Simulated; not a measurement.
# Si5P: a trial structure relaxed, part 3 of 4

The task: take a trial cell of Si5P to zero force and stress.

DFT PBE, scalar-relativistic, plane waves, PAW. Earlier steps stand in the parts before.

**4. Relaxation on the finer mesh**

The end of the coarse run is made exact in the group found at a tolerance of 0.06 Å and reduced to its primitive cell.

Contents of input.yaml:

```yaml
crystal:
  lattice:
    - [4.185422378, 0.0, 0.0]
    - [-2.092711189, 3.6246821049, 0.0]
    - [0.0, 0.0, 5.9400342479]
  atoms:
    - { symbol: Si, position: [0.3333333333, 0.6666666667, 0.2488610396] }
    - { symbol: Si, position: [0.6666666667, 0.3333333333, 0.2488610396] }
    - { symbol: Si, position: [0.6666666667, 0.3333333333, 0.7511389604] }
    - { symbol: Si, position: [0.3333333333, 0.6666666667, 0.7511389604] }
    - { symbol: Si, position: [0.0, 0.0, 0.0] }
    - { symbol: P, position: [0.0, 0.0, 0.5] }
basis:
  ecutwfc: 420
kpoints:
  mp_grid: { grid: [12, 12, 6] }
hamiltonian:
  xc: pbe
scf:
  occupations: { method: gaussian, width: 0.1 }
output:
  forces: true
  stress: true
  eigenvalues: true
relax:
  adjacent_minimum: "off"
  f_tol: 0.01
  max_steps: 80
  cell: { stress_tol: 0.05 }
```

Started as:

```sh
> dft run input.yaml --threads 1 --pin off --max-ram 2560MiB --backend cpu --events-out ev --progress --plain --runs-dir out
```

What it wrote:

```text
Warning: RAYON_NUM_THREADS=1 ignored (pool sized by the plan → 1); use --threads N
Engine: dft, x86_64-unknown-linux-gnu
Pseudopotentials: kind: paw
Pseudopotential: Si, paw, valence charge 4, recommended cutoff 420 eV (normal), Si.paw
Pseudopotential: P, paw, valence charge 5, recommended cutoff 420 eV (normal), P.paw
Functional definition: PBE
  parameter kappa = 0.804
  parameter beta = 0.06672455060314922
  exchange = pbe_x(kappa = kappa, mu = beta*pi^2/3)
  correlation = pbe_c(beta = beta)
Crystal: 6 atoms, lattice volume = 90.115 Å³
Basis set: ecut = 420 eV, 1693 PW (Γ), exchange–correlation on 60×60×80 points (8 copies of the dense FFT grid, shifted against one another)
Bands: 19, of which v1, the nominal top of the filled ones, is band 13 counted from 1 (12 counted from 0)
Symmetry: 24 space group operations
Space group: P6/mmm (ITA 191), of the structure as read, at distance tolerance 4.5e-5 Å
k-points: 76 of 864
Non-local potential: Si, projectors of the file, l = 0: 2, l = 1: 2, l = 2: 2
Non-local potential: P, projectors of the file, l = 0: 2, l = 1: 2, l = 2: 2
PAW form: soft (Blöchl's): semilocal exchange-correlation on the pseudo side does not see the compensation charge
PAW one-centre angular grid: Si, 110 points (default); XC on 64 Gauss nodes
PAW one-centre angular grid: P, 110 points (default); XC on 64 Gauss nodes
Initial density: superposition of atomic densities (neutral atoms: chi_scale 0, normalization atom), corrected by the library's trained network
Initial wavefunctions: pseudopotential atomic-orbital guess
Functional: x = pbe(κ = 0.804, μ = 0.2195149727645171), c = pbe(β = 0.06672455060314922)
SCF iter   1: F=—  HF=-3931.230262 eV  |F-HF|=—  |Δ(HF+E_count)|=         —  Δρ=3.31e-3  dr2=1.51e-2  ethr=1.77e-3  ⟨swp⟩=7.0  Hψ=8957  notcnv=0
preconditioner: auto → Kerker (q_TF=auto, 2.203 Å⁻¹)  [metal: Δε(μ)=0.020 eV  Ē_g=8.104 eV  σ=0.100 eV  W_gap=0.11  n_scr=22 (ndim 8)  ℏωp=19.6 eV  f_vac=0.000  D(μ)=3.42/eV (n_scr^D=22)]
SCF iter   2: F=—  HF=-3931.229664 eV  |F-HF|=—  |Δ(HF+E_count)|=   5.98e-4  Δρ=1.97e-3  dr2=4.31e-3  ethr=6.03e-5  ⟨swp⟩=1.1  Hψ=2084  notcnv=0
SCF iter   3: F=—  HF=-3931.229404 eV  |F-HF|=—  |Δ(HF+E_count)|=   2.60e-4  Δρ=2.37e-4  dr2=6.67e-5  ethr=1.73e-5  ⟨swp⟩=2.4  Hψ=2139  notcnv=0
SCF iter   4: F=—  HF=-3931.229395 eV  |F-HF|=—  |Δ(HF+E_count)|=   9.66e-6  Δρ=7.61e-5  dr2=4.01e-6  ethr=2.67e-7  ⟨swp⟩=2.2  Hψ=2276  notcnv=0
iter 5 did not close the SCF: its close was put off for the readings that it lacked (scf_convergence_deferred on its scf_iter line)
SCF iter   5: F=-3931.229395 eV  HF=-3931.229395 eV  |F-HF|=2.64e-8  |Δ(HF+E_count)|=   3.16e-7  Δρ=7.56e-6  dr2=7.39e-8  ethr=1.61e-8  ⟨swp⟩=2.0  Hψ=2277  notcnv=0
SCF iter   6: F=-3931.229395 eV  HF=-3931.229395 eV  |F-HF|=4.65e-10  |Δ(HF+E_count)|=   1.82e-9  Δρ=1.85e-6  dr2=3.22e-9  ethr=2.96e-10  ⟨swp⟩=6.1  Hψ=6778  notcnv=0
SCF 1 converged in 6 iterations: F = -3931.229395 eV  dr2 = 3.22e-9
relax step   1: F+E_penalty+E_count = -3931.22939504 eV  Δ(F+E_penalty+E_count) = +0.000e0 eV  max|allowed force component| = 5.577e-2 eV/Å  Δτ_max = 0.0000 Å  P = +0.419 GPa  Ω = 90.115 Å³  (6 SCF iters, dr2 threshold 1.00e-7 eV, accepted)
Crystal: 6 atoms, lattice volume = 88.669 Å³
Initial density: handed on by an earlier stage of this run
Initial wavefunctions: those handed on with the density
iter 1 solved again at ethr=5.01e-5 eV; its pass at ethr=3.10e-3 eV (dr2=1.25e-2 eV) is discarded
SCF iter   1: F=—  HF=-3931.337269 eV  |F-HF|=—  |Δ(HF+E_count)|=         —  Δρ=2.96e-3  dr2=1.36e-2  ethr=5.01e-5  ⟨swp⟩=1.1  Hψ=9786  notcnv=0
preconditioner: auto → Kerker (q_TF=auto, 2.209 Å⁻¹)  [metal: Δε(μ)=0.008 eV  Ē_g=8.163 eV  σ=0.100 eV  W_gap=0.05  n_scr=22 (ndim 8)  ℏωp=19.7 eV  f_vac=0.000  D(μ)=2.86/eV (n_scr^D=22)]
SCF iter   2: F=—  HF=-3931.334866 eV  |F-HF|=—  |Δ(HF+E_count)|=   2.40e-3  Δρ=1.72e-3  dr2=4.19e-3  ethr=5.01e-5  ⟨swp⟩=1.0  Hψ=1444  notcnv=0
SCF iter   3: F=—  HF=-3931.333755 eV  |F-HF|=—  |Δ(HF+E_count)|=   1.11e-3  Δρ=1.62e-4  dr2=2.13e-5  ethr=1.68e-5  ⟨swp⟩=2.5  Hψ=2308  notcnv=0
SCF iter   4: F=—  HF=-3931.333746 eV  |F-HF|=—  |Δ(HF+E_count)|=   9.56e-6  Δρ=3.29e-5  dr2=7.27e-7  ethr=8.51e-8  ⟨swp⟩=2.4  Hψ=2409  notcnv=0
SCF iter   5: F=-3931.333746 eV  HF=-3931.333746 eV  |F-HF|=4.37e-8  |Δ(HF+E_count)|=   8.42e-8  Δρ=5.93e-6  dr2=5.90e-8  ethr=2.40e-9  ⟨swp⟩=6.3  Hψ=7070  notcnv=0
SCF 2 converged in 5 iterations: F = -3931.333746 eV  dr2 = 5.90e-8
relax step   2: F+E_penalty+E_count = -3931.33374597 eV  Δ(F+E_penalty+E_count) = -1.044e-1 eV  max|allowed force component| = 4.887e-2 eV/Å  Δτ_max = 0.0153 Å  P = +1.216 GPa  Ω = 88.669 Å³  energy of the carried Pulay correction = +2.403e-4 eV  (5 SCF iters, dr2 threshold 6.00e-7 eV, accepted)
Crystal: 6 atoms, lattice volume = 87.346 Å³
Basis set: ecut = 420 eV, 1705 PW (Γ), exchange–correlation on 60×60×80 points (8 copies of the dense FFT grid, shifted against one another)
iter 1 solved again at ethr=1.92e-4 eV; its pass at ethr=3.10e-3 eV (dr2=4.79e-2 eV) is discarded
SCF iter   1: F=—  HF=-3931.495635 eV  |F-HF|=—  |Δ(HF+E_count)|=         —  Δρ=6.43e-3  dr2=5.34e-2  ethr=1.92e-4  ⟨swp⟩=1.0  Hψ=10105  notcnv=0
preconditioner: auto → Kerker (q_TF=auto, 2.215 Å⁻¹)  [metal: Δε(μ)=0.046 eV  Ē_g=8.210 eV  σ=0.100 eV  W_gap=0.24  n_scr=20 (ndim 8)  ℏωp=19.9 eV  f_vac=0.000  D(μ)=2.07/eV (n_scr^D=20)]
SCF iter   2: F=—  HF=-3931.484489 eV  |F-HF|=—  |Δ(HF+E_count)|=   1.11e-2  Δρ=3.75e-3  dr2=1.75e-2  ethr=1.92e-4  ⟨swp⟩=1.0  Hψ=1444  notcnv=0
SCF iter   3: F=—  HF=-3931.478950 eV  |F-HF|=—  |Δ(HF+E_count)|=   5.54e-3  Δρ=2.56e-4  dr2=4.91e-5  ethr=7.00e-5  ⟨swp⟩=2.5  Hψ=2316  notcnv=0
SCF iter   4: F=—  HF=-3931.478947 eV  |F-HF|=—  |Δ(HF+E_count)|=   3.27e-6  Δρ=4.95e-5  dr2=1.52e-6  ethr=1.97e-7  ⟨swp⟩=2.4  Hψ=2381  notcnv=0
SCF iter   5: F=-3931.478947 eV  HF=-3931.478947 eV  |F-HF|=4.61e-9  |Δ(HF+E_count)|=   1.77e-7  Δρ=6.44e-6  dr2=3.04e-8  ethr=2.40e-9  ⟨swp⟩=6.4  Hψ=7315  notcnv=0
SCF 3 converged in 5 iterations: F = -3931.478947 eV  dr2 = 3.04e-8
relax step   3: F+E_penalty+E_count = -3931.47894681 eV  Δ(F+E_penalty+E_count) = -1.452e-1 eV  max|allowed force component| = 3.612e-2 eV/Å  Δτ_max = 0.0223 Å  P = +1.486 GPa  Ω = 87.346 Å³  energy of the carried Pulay correction = +4.637e-4 eV  (5 SCF iters, dr2 threshold 6.00e-7 eV, accepted)
[... from here on, the SCF cycles and remarks between the steps are left out ...]
relax step   4: F+E_penalty+E_count = -3931.50671813 eV  Δ(F+E_penalty+E_count) = -2.777e-2 eV  max|allowed force component| = 1.955e-1 eV/Å  Δτ_max = 0.0413 Å  P = -2.059 GPa  Ω = 90.171 Å³  energy of the carried Pulay correction = -9.141e-6 eV  (5 SCF iters, dr2 threshold 6.00e-7 eV, accepted)
relax step   5: F+E_penalty+E_count = -3931.47988387 eV  Δ(F+E_penalty+E_count) = +2.683e-2 eV  max|allowed force component| = 1.033e-1 eV/Å  Δτ_max = 0.0299 Å  P = +2.925 GPa  Ω = 86.512 Å³  energy of the carried Pulay correction = +6.061e-4 eV  (5 SCF iters, dr2 threshold 6.00e-7 eV, rejected (line search))
relax step   6: F+E_penalty+E_count = -3931.52288707 eV  Δ(F+E_penalty+E_count) = -1.617e-2 eV  max|allowed force component| = 1.514e-1 eV/Å  Δτ_max = 0.0496 Å  P = +0.102 GPa  Ω = 88.334 Å³  energy of the carried Pulay correction = +2.965e-4 eV  (7 SCF iters, accepted)
relax step   7: F+E_penalty+E_count = -3931.53692619 eV  Δ(F+E_penalty+E_count) = -1.404e-2 eV  max|allowed force component| = 3.156e-2 eV/Å  Δτ_max = 0.0283 Å  P = +0.251 GPa  Ω = 88.052 Å³  energy of the carried Pulay correction = +3.440e-4 eV  (5 SCF iters, dr2 threshold 6.00e-7 eV, accepted)
relax step   8: F+E_penalty+E_count = -3931.53111359 eV  Δ(F+E_penalty+E_count) = +5.813e-3 eV  max|allowed force component| = 1.666e-1 eV/Å  Δτ_max = 0.0148 Å  P = +0.379 GPa  Ω = 88.291 Å³  energy of the carried Pulay correction = +3.038e-4 eV  (5 SCF iters, dr2 threshold 6.00e-7 eV, rejected (line search))
relax step   9: F+E_penalty+E_count = -3931.54058883 eV  Δ(F+E_penalty+E_count) = -3.663e-3 eV  max|allowed force component| = 3.082e-2 eV/Å  Δτ_max = 0.0013 Å  P = +0.209 GPa  Ω = 88.209 Å³  energy of the carried Pulay correction = +3.176e-4 eV  (7 SCF iters, accepted)
relax step  10: F+E_penalty+E_count = -3931.54131959 eV  Δ(F+E_penalty+E_count) = -7.308e-4 eV  max|allowed force component| = 6.963e-3 eV/Å  Δτ_max = 0.0027 Å  P = +0.049 GPa  Ω = 88.442 Å³  energy of the carried Pulay correction = +2.785e-4 eV  (4 SCF iters, dr2 threshold 3.42e-7 eV, accepted)
relax step  11: F+E_penalty+E_count = -3931.54132787 eV  Δ(F+E_penalty+E_count) = -8.273e-6 eV  max|allowed force component| = 3.094e-4 eV/Å  Δτ_max = 0.0008 Å  P = +0.000 GPa  Ω = 88.491 Å³  energy of the carried Pulay correction = +2.702e-4 eV  (4 SCF iters, dr2 threshold 6.82e-9 eV, accepted)
relax step  12: F+E_penalty+E_count = -3931.54415618 eV  Δ(F+E_penalty+E_count) = -2.828e-3 eV  max|allowed force component| = 3.840e-4 eV/Å  Δτ_max = 0.0000 Å  P = +0.044 GPa  Ω = 88.491 Å³  stress off target by 8.11e-2 GPa  SCF on the basis re-selected at this cell (its energy is not comparable with the rows above)  (5 SCF iters)
relax step  13: F+E_penalty+E_count = -3931.54417411 eV  Δ(F+E_penalty+E_count) = -1.794e-5 eV  max|allowed force component| = 9.810e-4 eV/Å  Δτ_max = 0.0001 Å  P = +0.007 GPa  Ω = 88.541 Å³  energy of the carried Pulay correction = -8.784e-6 eV  (4 SCF iters, dr2 threshold 1.65e-8 eV, accepted)
iter 1 solved again at ethr=4.26e-8 eV; its pass at ethr=3.10e-3 eV (dr2=1.07e-5 eV) is discarded
SCF iter   1: F=—  HF=-3931.544202 eV  |F-HF|=—  |Δ(HF+E_count)|=         —  Δρ=2.93e-6  dr2=3.97e-9  ethr=4.26e-8  ⟨swp⟩=3.2  Hψ=12800  notcnv=0
SCF iter   2: F=—  HF=-3931.544183 eV  |F-HF|=—  |Δ(HF+E_count)|=   1.89e-5  Δρ=1.38e-6  dr2=7.86e-10  ethr=1.59e-11  ⟨swp⟩=3.5  Hψ=3305  notcnv=0
SCF iter   3: F=—  HF=-3931.544183 eV  |F-HF|=—  |Δ(HF+E_count)|=  6.60e-10  Δρ=8.02e-7  dr2=2.75e-10  ethr=3.15e-12  ⟨swp⟩=1.0  Hψ=1444  notcnv=0
SCF iter   4: F=-3931.544183 eV  HF=-3931.544183 eV  |F-HF|=1.82e-12  |Δ(HF+E_count)|=  2.52e-10  Δρ=6.07e-8  dr2=2.72e-12  ethr=1.00e-12  ⟨swp⟩=4.0  Hψ=6409  notcnv=0
SCF 14 converged in 4 iterations: F = -3931.544183 eV  dr2 = 2.72e-12
relax step  14: F+E_penalty+E_count = -3931.54418289 eV  Δ(F+E_penalty+E_count) = -8.777e-6 eV  max|allowed force component| = 9.813e-4 eV/Å  Δτ_max = 0.0000 Å  P = +0.007 GPa  Ω = 88.541 Å³  stress off target by 1.14e-2 GPa  SCF on the basis re-selected at this cell (its energy is not comparable with the rows above)  (4 SCF iters)
basis re-selected at this cell: Δ(F+E_penalty+E_count) = -8.777e-6 eV, ΔP = +0.000 GPa vs the last step (what re-selecting the basis moved, of the pressure what is left beyond the Pulay correction that the steps carried, after the strain that the cell walked since its last selection, with what the two solves' SCF thresholds leave and, on support functions, any second-order correction that the steps lacked; it is no measure of the basis error at this ecutwfc). This SCF's stress stands 1.14e-2 GPa from its target on what of the cell is left free (relax.cell.stress_tol is 5.00e-2 GPa) and its largest allowed force component is 9.81e-4 eV/Å (relax.f_tol is 1.00e-2 eV/Å): within both
SCF converged after 4 iterations
Free energy (F): -3931.544183 eV
Harris-Foulkes:  -3931.544183 eV  (|F-HF|=1.82e-12)
Internal energy: -3931.528428 eV  (E = F + TS)
E sigma→0 (E₀):  -3931.536306 eV
Entropy (-TS):   -0.015755 eV (-2.626 meV/atom)
Fermi energy:    10.367628 eV
--- Per-component energies (eV) ---
  E_band       = 117.550461
  E_kinetic    = 273.266863
  E_local      = -19.514505  (includes V_loc(G=0)·N_el)
  E_nonlocal   = 160.724169
  E_hartree    = 9.543067
  E_xc         = -340.859662
  E_vxc        = -299.100516  (∫ρ·V_xc dr)
  E_paw        = -3129.936544  (= ΣΔE_a)
  E_vpaw       = -16.911723  (= ΣTr[D̂ρ^β])
  E_aug_tail   = 0.000040  (compensation charges beyond the density's cutoff)
  E_ewald      = -884.751857
  E_smearing   = -0.015755  (= −TS)
  E_closure    = 0.000000  (closes the sum)
  Σ components = -3931.544183   (vs F -3931.544183, Δ=0.00e0)
--- Forces (eV/Å), atoms counted from 1 ---
  atom   1  Si    -0.00000000    -0.00000000     0.00098135
  atom   2  Si     0.00000000     0.00000000     0.00098135
  atom   3  Si    -0.00000000     0.00000000    -0.00098135
  atom   4  Si     0.00000000    -0.00000000    -0.00098135
  atom   5  Si     0.00000000    -0.00000000     0.00000000
  atom   6  P      0.00000000    -0.00000000     0.00000000
  max |Σ_I F_I| component: 2.08e-17 eV/Å
--- Stress (GPa, compression-positive) ---
        0.005118      -0.000000       0.000000
        0.000000       0.005118       0.000000
        0.000000       0.000000       0.011408
  P = ⅓ Tr σ = 0.0072 GPa (0.072 kbar)
--- Band table (eV; the first three rows and the last of 76) ---
  k-point 0: bands = ["-4.2129", "1.1916", "1.2061", "3.8836", "5.1693", "5.6097", "5.6097", "6.0734", "6.0734", "8.8027", "9.3783", "9.5608", "9.9015", "9.9015", "10.4834", "10.4834", "11.4649", "11.4774", "11.4774"]
  k-point 1: bands = ["-4.0689", "-0.3561", "2.7843", "4.2559", "5.3181", "5.7436", "5.7436", "6.2138", "6.2138", "7.5937", "8.6883", "9.2857", "9.2857", "9.3496", "9.3496", "10.8426", "12.5818", "12.8802", "12.8802"]
  k-point 2: bands = ["-3.6559", "-1.6401", "3.6722", "5.7614", "5.8245", "6.1219", "6.1219", "6.4841", "6.6323", "6.6323", "7.4917", "8.1423", "8.1423", "8.2434", "8.2434", "10.8175", "12.8037", "14.5072", "14.8832"]
  k-point 75: bands = ["-1.2714", "0.6478", "0.6983", "0.6983", "0.9069", "0.9069", "8.6494", "9.3799", "9.3799", "9.6328", "10.1300", "10.1300", "10.2432", "11.0371", "11.0371", "11.0943", "11.5145", "11.5145", "16.4024"]
--- Relaxed structure (12 steps of the walk, 10 accepted, 2 SCFs on fresh bases) ---
  F+E_penalty+E_count = -3931.54418289 eV   max|allowed force component| = 9.813e-4 eV/Å   (the final SCF, on the basis selected at the relaxed cell)
  cell:  # Å, volume = 88.5411 Å³
    - [4.470965973264281, -1.858829994818309e-33, 0.0]
    - [-2.2354829866321406, 3.871970112302685, 0.0]
    - [0.0, 0.0, 5.114597567061242]
  atoms:
    - { symbol: Si, position: [0.3333333333333333, 0.6666666666666666, 0.2521770543110011] }
    - { symbol: Si, position: [0.6666666666666666, 0.3333333333333333, 0.2521770543110011] }
    - { symbol: Si, position: [0.6666666666666666, 0.3333333333333333, 0.7478229456889992] }
    - { symbol: Si, position: [0.3333333333333333, 0.6666666666666666, 0.7478229456889992] }
    - { symbol: Si, position: [-3.149915405653756e-34, -3.6898445479065826e-35, 0.0] }
    - { symbol: P, position: [-3.303299363149881e-34, -3.6898445479065826e-35, 0.5] }
```

It took 1.9 min on 1 thread of Intel Xeon at 2.70GHz, shared host; peak memory 0.45 GiB.

The steps of the relaxation:

| step | E - E(step 1) (eV/cell) | largest force component (eV/Å) | pressure (GPa) | volume (Å³) |
| --- | --- | --- | --- | --- |
| 1 | 0.0000 | 0.0558 | 0.42 | 90.12 |
| 2 | -0.1044 | 0.0489 | 1.22 | 88.67 |
| 3 | -0.2496 | 0.0361 | 1.49 | 87.35 |
| 4 | -0.2773 | 0.1955 | -2.06 | 90.17 |
| 5 | -0.2505 | 0.1033 | 2.92 | 86.51 |
| 6 | -0.2935 | 0.1514 | 0.10 | 88.33 |
| 7 | -0.3075 | 0.0316 | 0.25 | 88.05 |
| 8 | -0.3017 | 0.1666 | 0.38 | 88.29 |
| 9 | -0.3112 | 0.0308 | 0.21 | 88.21 |
| 10 | -0.3119 | 0.0070 | 0.05 | 88.44 |
| 11 | -0.3119 | 0.0003 | 0.00 | 88.49 |
| 12 | -0.3148 | 0.0004 | 0.04 | 88.49 |
| 13 | -0.3148 | 0.0010 | 0.01 | 88.54 |
| 14 | -0.3148 | 0.0010 | 0.01 | 88.54 |

Step 1 is the start. Steps 12, 14 each repeat the geometry before them on a plane-wave basis chosen anew, so the energy can jump there without any move. Steps 5, 8 were tried and not accepted.

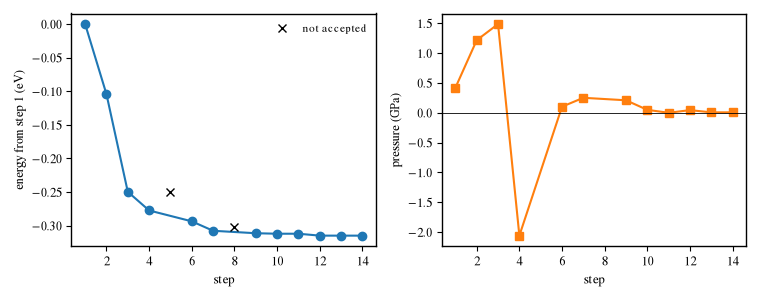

Energy and pressure along the relaxation.

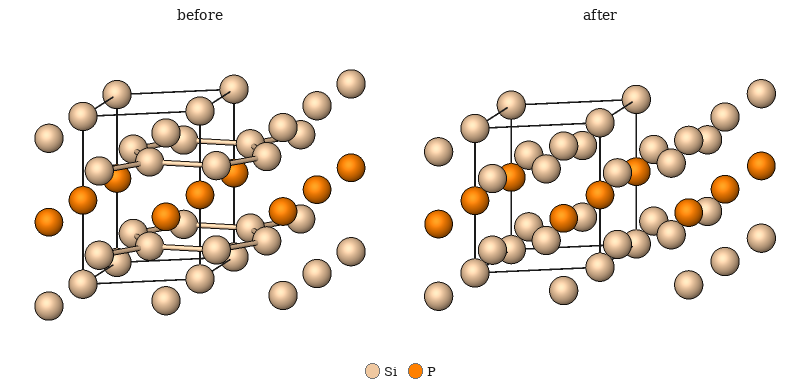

Before and after, at one scale.

|  | before | after | change |
| --- | --- | --- | --- |
| a (Å) | 4.185 | 4.471 | +6.8 % |
| b (Å) | 4.185 | 4.471 | +6.8 % |
| c (Å) | 5.940 | 5.115 | -13.9 % |
| volume (Å³/atom) | 15.02 | 14.76 | -1.7 % |
| shortest distance (Å) | 2.416 | 2.535 | +4.9 % |
| space group (0.01 Å) | P6/mmm | P6/mmm | same |

The run keeps the 24 symmetry operations of the start, so it could not have lowered the symmetry.

(Part 3 of 4 ends here.)
